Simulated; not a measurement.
# (ZnS)1(ZnSe)3 [0001] superlattice, started as wurtzite: phonon inputs changed, part 2 of 2

Wanted: the effect of changed and faulty phonon settings on (ZnS)1(ZnSe)3 [0001] superlattice, started as wurtzite.

DFT LDA, scalar-relativistic, plane waves, PAW.

So far: Starting point; Zone-centre response.

The structure was built from a prototype and need not be the compound's stable phase.

### 2. Zone-centre response (continued)

Without the LO-TO term. Patterns of degenerate modes are one choice out of their space. The modes at Γ (shares of kinetic energy by element, %):

```csv
mode,frequency (cm⁻¹),symmetry,S %,Se %,Zn %
1,0.0,acoustic,6,45,49
2,0.0,acoustic,6,45,49
3,0.0,acoustic,6,45,49
4,44.2,E,0,52,48
5,44.2,E,0,52,48
6,46.6,E,5,43,52
7,46.6,E,5,43,52
8,59.4,E,17,18,65
9,59.4,E,17,18,65
10,119.6,A1,0,50,49
11,128.4,A1,9,30,61
12,184.3,A1,4,16,80
13,219.2,A1,0,55,45
14,221.8,E,0,48,52
15,221.8,E,0,48,52
16,223.3,E,0,48,51
17,223.3,E,0,48,51
18,225.5,E,0,46,54
19,225.5,E,0,46,54
20,233.4,A1,2,53,45
21,245.5,A1,0,49,50
22,265.1,E,72,0,28
23,265.1,E,72,0,28
24,323.9,A1,78,2,20
```

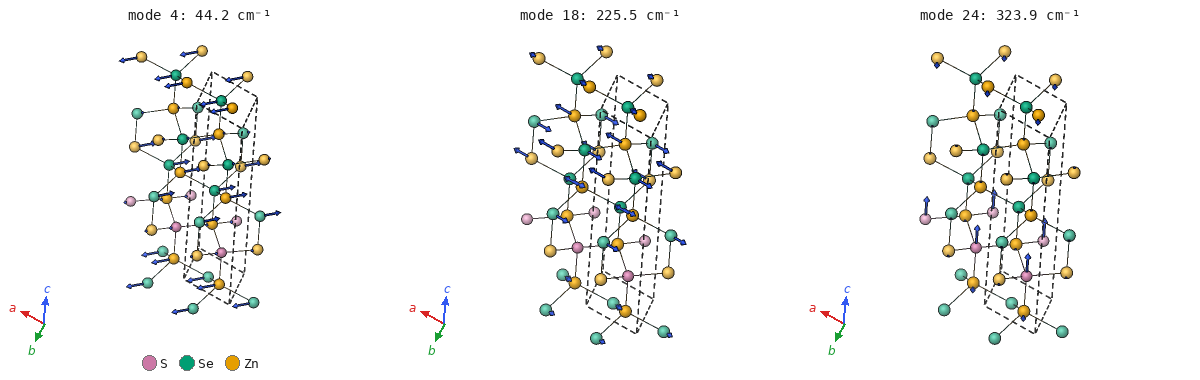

Displacement patterns of modes 4, 18 and 24 at Γ; arrows are exaggerated. 2×1×1 cells are drawn. Some periodic images of atoms are drawn too.

Before it was imposed, the acoustic sum rule was missed by 8.6e-5 eV/Å² and the charge sum rule by 0.028 e. Small misses are needed for a sound result but don't prove that mesh and cutoff are converged. The lowest optical mode is real, 44.2 cm⁻¹.

The log warns of the k mesh: “the force constants stand on the 9×9×2 k-mesh, whose period is 9.05 times the interband length at k = (0.0000, 0.0000, 0.0000), direct gap 1.357 eV, under 14: take them and everything formed from them as unconverged”.

### 3. Test: finite displacements in the unit cell alone

The change under test: finite displacements in the unit cell alone. Against the base run the input also has no field response, no Raman tensors and a cap on SCF iterations.

Input file input.yaml:

```yaml
crystal:
  lattice:
    - [3.8805206066, 0.0, 0.0]
    - [-1.9402603033, 3.3606294252, 0.0]
    - [0.0, 0.0, 12.7667646843]
  atoms:
    - { symbol: S, position: [0.3333333333, 0.6666666667, 0.1883523312] }
    - { symbol: Se, position: [0.6666666667, 0.3333333333, 0.4318404075] }
    - { symbol: Se, position: [0.3333333333, 0.6666666667, 0.6867349509] }
    - { symbol: Se, position: [0.6666666667, 0.3333333333, 0.9415529962] }
    - { symbol: Zn, position: [0.3333333333, 0.6666666667, 0.0083891518] }
    - { symbol: Zn, position: [0.6666666667, 0.3333333333, 0.2422917072] }
    - { symbol: Zn, position: [0.3333333333, 0.6666666667, 0.4979874219] }
    - { symbol: Zn, position: [0.6666666667, 0.3333333333, 0.7528510335] }
kpoints:
  mp_grid: { grid: [9, 9, 2] }
hamiltonian:
  xc: lda
scf:
  occupations: { method: fixed }
  max_iter: 100
output:
  eigenvalues: true
phonons:
  method: fd
```

The run is started by

```
> dft run input.yaml --threads 8 --pin off --max-ram 14336MiB --backend cpu --events-out ev --progress --plain --runs-dir out
```

Numbers of over 12 decimals in the logs are rounded to 6 here.

What it wrote:

```text
Error: invalid value for `phonons.supercell`: required by the finite-displacement method on a deck with neither qmesh nor qpoints — the diagonal repeat sets the real-space truncation of the force constants; set supercell: [n1, n2, n3], or qmesh: [n1, n2, n3] to solve the wavevectors of that mesh each in its own smallest supercell, or method: dfpt for the supercell-free response
```

Elapsed: 0.02 s, on 8 threads of Intel Xeon 6975P-C (Granite Rapids), shared host; peak memory 0.041 GiB.

The input was rejected at the start.

The program's message: “Error: invalid value for `phonons.supercell`: required by the finite-displacement method on a deck with neither qmesh nor qpoints — the diagonal repeat sets the real-space truncation of the force cons …”

The fault put into the input: finite displacements without a supercell.

### 4. What came out

```json
{
 "highest optical mode at the zone centre (no LO-TO term), base": "324 cm⁻¹",
 "lowest optical zone-centre mode, base": "44.2 cm⁻¹"
}
```

**Reading.** With finite displacements in the unit cell alone the run was refused at the start: finite displacements without a supercell. With the field response the log warns that the k mesh is coarse for the force constants too, so the frequencies may not be converged. The starting cell was built on a prototype and not taken from a measurement, so the phase need not exist. These are harmonic frequencies at zero temperature: anharmonic shifts, linewidths and thermal expansion are left out.

[Logs are printed without paths, hosts, clocks, repeated set-up lines and the standing remarks that a program may print on its own settings, such as how far it seeks lower states.]

[Hosts, paths, dates, database ids (printed as entryN), source tags and the programs' standing remarks are cut or masked in the printed files.]
